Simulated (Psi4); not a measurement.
**C4H6 (cyclobutene) at HF/STO-3G**

What is the vertical singlet–triplet gap of C4H6 (cyclobutene) at HF/STO-3G? 

The calculation is run with Psi4 1.11.

**1. The system as given**

C4H6: 10 atoms, total charge 0, spin state singlet. SMILES: `C1=CCC1`. The coordinates come from a PBE0-D4/def2-TZVP relaxation.

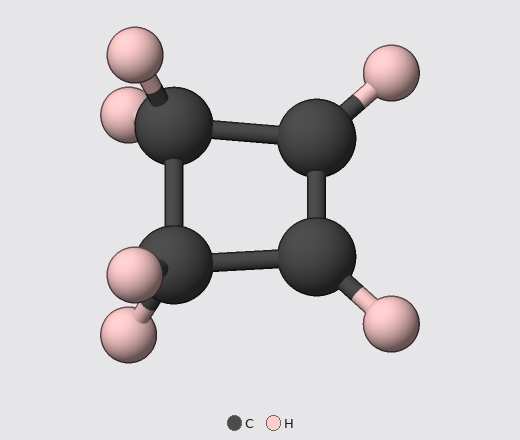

The structure, seen from a chosen angle (carbon dark grey, hydrogen pink).

**2. Energy and gradient at HF/STO-3G**

Input file job.inp:

```
memory 1.6 GB

molecule m {
  0 1
  C     -0.330000     1.010500    -0.386400
  C     -1.095000     0.121800     0.249600
  C      0.015700    -0.884200     0.415100
  C      0.909300     0.154000    -0.327900
  H     -0.516400     1.994800    -0.800900
  H     -2.137500     0.111500     0.547000
  H     -0.118800    -1.833400    -0.110700
  H      0.317500    -1.095900     1.444600
  H      1.737300     0.553600     0.264000
  H      1.301000    -0.184000    -1.291300
  symmetry c1
}

set {
  basis         STO-3G
  puream        true
  e_convergence 1e-09
  d_convergence 1e-08
  scf_type      pk
}

gradient("hf")
```

Started as:

```bash
psi4 -n 1 job.inp job.out
```

job.out:

```text
[...]
  Running in c1 symmetry.
[...]
  Nuclear repulsion =  113.694935757934644
[...]
  Multiplicity = 1
[...]
  Nalpha       = 15
  Nbeta        = 15
[...]
    Number of basis functions: 26
[...]
   @RHF iter   1:  -153.02877761102098   -3.10963e+00   4.25902e-03 DIIS/ADIIS
[...]
   @RHF iter   9:  -153.03906801727439   -1.70530e-13   4.04447e-09 DIIS
[...]
    Orbital Energies [Eh]
    ---------------------
    Doubly Occupied:
       1A    -11.041253     2A    -11.040937     3A    -11.012674
       4A    -11.011789     5A     -1.099742     6A     -0.853485
       7A     -0.834918     8A     -0.663106     9A     -0.632983
      10A     -0.593691    11A     -0.482310    12A     -0.472266
      13A     -0.421679    14A     -0.408116    15A     -0.296276
[...]
  @RHF Final Energy:  -153.03906801727439
   => Energetics <=
    Nuclear Repulsion Energy =            113.6949357579346440
    One-Electron Energy =                -431.7375593613923002
    Two-Electron Energy =                 165.0035555861832393
    Total Energy =                       -153.0390680172743885
[...]
 Multipole Moments:
 ------------------------------------------------------------------------------------
     Multipole            Electronic (a.u.)      Nuclear  (a.u.)        Total (a.u.)
 ------------------------------------------------------------------------------------
 L = 1.  Multiply by 2.5417464519 to convert [e a0] to [Debye]
 Dipole X            :         -1.0953362            1.1099155            0.0145793
 Dipole Y            :          0.8681011           -0.8796648           -0.0115637
 Dipole Z            :         -0.1044194            0.1058212            0.0014018
 Magnitude           :                                                    0.0186612
[...]
  -Total Gradient:
     Atom            X                  Y                   Z
    ------   -----------------  -----------------  -----------------
       1        0.031588155835     0.010870131480    -0.014005488042
       2       -0.005216620878    -0.031777903613     0.016518008615
       3       -0.007675589928     0.017111326720    -0.006050447867
       4       -0.019045837285     0.004046074885     0.003504786755
       5       -0.002056774812     0.002026114161    -0.000386550703
       6       -0.002444024139     0.001553204737    -0.000045197404
       7       -0.000588755835    -0.003388245719    -0.001541725791
       8        0.000866208648    -0.000995946095     0.003629561148
       9        0.002991886555     0.001509147861     0.001785910975
      10        0.001581351841    -0.000953904418    -0.003408857684
[...]
```

Wall time 1.6 s (1 thread of Intel Xeon Platinum 8488C (Sapphire Rapids), shared host); peak memory 0.18 GiB.

**3. The triplet, same level**

Input file input.in:

```
memory 1.6 GB

molecule molecule1 {
  0 3
  C     -0.330000     1.010500    -0.386400
  C     -1.095000     0.121800     0.249600
  C      0.015700    -0.884200     0.415100
  C      0.909300     0.154000    -0.327900
  H     -0.516400     1.994800    -0.800900
  H     -2.137500     0.111500     0.547000
  H     -0.118800    -1.833400    -0.110700
  H      0.317500    -1.095900     1.444600
  H      1.737300     0.553600     0.264000
  H      1.301000    -0.184000    -1.291300
  symmetry c1
  no_reorient
  no_com
}

set {
  reference uhf
  puream true
  e_convergence 1e-09
  d_convergence 1e-08
  scf_type pk
  maxiter 200
}

e, wfn = gradient('scf/STO-3G', return_wfn=True)
oeprop(wfn, 'DIPOLE', 'LOWDIN_CHARGES', 'QUADRUPOLE', title='SCF')
print_variables()
```

Started as:

```bash
psi4 -n 1 input.in input.out
```

input.out:

```text
[...]
  Running in c1 symmetry.
[...]
  Nuclear repulsion =  113.694935757934658
[...]
  Multiplicity = 3
[...]
  Nalpha       = 16
  Nbeta        = 14
[...]
    Number of basis functions: 26
[...]
   @UHF iter   1:  -152.87616799746843   -2.95702e+00   6.54069e-03 DIIS/ADIIS
[...]
   @UHF iter  12:  -152.91361529339991   -5.40012e-13   5.87839e-09 DIIS
[...]
   @S^2 Observed:                2.024907354E+00
[...]
    Orbital Energies [Eh]
    ---------------------
    Alpha Occupied:
       1A    -11.035788     2A    -11.035478     3A    -10.998774
       4A    -10.998527     5A     -1.131966     6A     -0.875235
       7A     -0.849027     8A     -0.683992     9A     -0.638521
      10A     -0.622376    11A     -0.491249    12A     -0.484702
      13A     -0.442941    14A     -0.421005    15A     -0.411107
      16A     -0.177313
    Alpha Virtual:
      17A      0.583807    18A      0.591194    19A      0.640994
      20A      0.661125    21A      0.682116    22A      0.737461
      23A      0.763710    24A      0.802887    25A      0.823511
[...]
  @UHF Final Energy:  -152.91361529339991
   => Energetics <=
    Nuclear Repulsion Energy =            113.6949357579346582
    One-Electron Energy =                -431.6337864716158492
    Two-Electron Energy =                 165.0252354202812626
    Total Energy =                       -152.9136152933999142
  UHF NO Occupations:
  HONO-2 :   14  A 1.9950164
  HONO-1 :   15  A 1.0000000
[...]
  -Total Gradient:
     Atom            X                  Y                   Z
    ------   -----------------  -----------------  -----------------
       1       -0.151513960910    -0.199810896722     0.137246600253
       2        0.175811980427     0.180550665597    -0.134926197071
       3       -0.005259049277     0.014173936543    -0.005336483957
       4       -0.015580811428     0.002321136904     0.003348399152
       5       -0.002594311966     0.005003033921    -0.001642996076
       6       -0.005593201239     0.001495246906     0.000856820314
       7       -0.000132073171    -0.002792703171    -0.001896218143
       8        0.001298364072    -0.000441077520     0.003188206524
       9        0.002474189356     0.000961058095     0.002134799597
      10        0.001088874136    -0.001460400554    -0.002972930594
[...]
 Multipole Moments:
 ------------------------------------------------------------------------------------
     Multipole            Electronic (a.u.)      Nuclear  (a.u.)        Total (a.u.)
 ------------------------------------------------------------------------------------
 L = 1.  Multiply by 2.5417464519 to convert [e a0] to [Debye]
 Dipole X            :          4.5922068           -4.5672791            0.0249278
 Dipole Y            :         -3.7221054            3.7023514           -0.0197540
 Dipole Z            :          0.4651753           -0.4627939            0.0023813
 Magnitude           :                                                    0.0318949
 L = 2.  Multiply by 1.3450342976 to convert [e a0^2] to [Debye ang]
 Quadrupole XX       :        -97.7408890           80.2464515          -17.4944375
 Quadrupole XY       :          9.5476839           -9.7144229           -0.1667390
[...]
```

Run time: 1.6 s. Hardware: 1 thread of Intel Xeon Platinum 8488C (Sapphire Rapids), shared host; peak memory 0.18 GiB.

**4. What came out**

At HF/STO-3G:

| quantity | value |
| --- | --- |
| singlet: total energy | -153.03907 Eh |
| singlet: dipole moment | 0.05 D |
| singlet: HOMO energy | -8.06 eV |
| singlet: LUMO energy | 8.68 eV |
| singlet: HOMO–LUMO gap | 16.74 eV |
| singlet: largest force on an atom | 1.863 eV/Å |
| triplet: total energy | -152.91362 Eh |
| triplet: dipole moment | 0.08 D |
| triplet: HOMO energy (highest over α and β) | -4.82 eV |
| triplet: LUMO energy (lowest over α and β) | 5.14 eV |
| triplet: ⟨S²⟩ | 2.025 |
| triplet: largest force on an atom | 14.700 eV/Å |
| vertical energy of the triplet above the singlet | 3.414 eV |

At this shape the triplet lies 3.41 eV (79 kcal/mol) above the singlet. The largest force (singlet) is 1.86 eV/Å: the shape isn't a stationary point for this species at this level. In a minimal basis such a difference can be off by several eV, whatever the method.
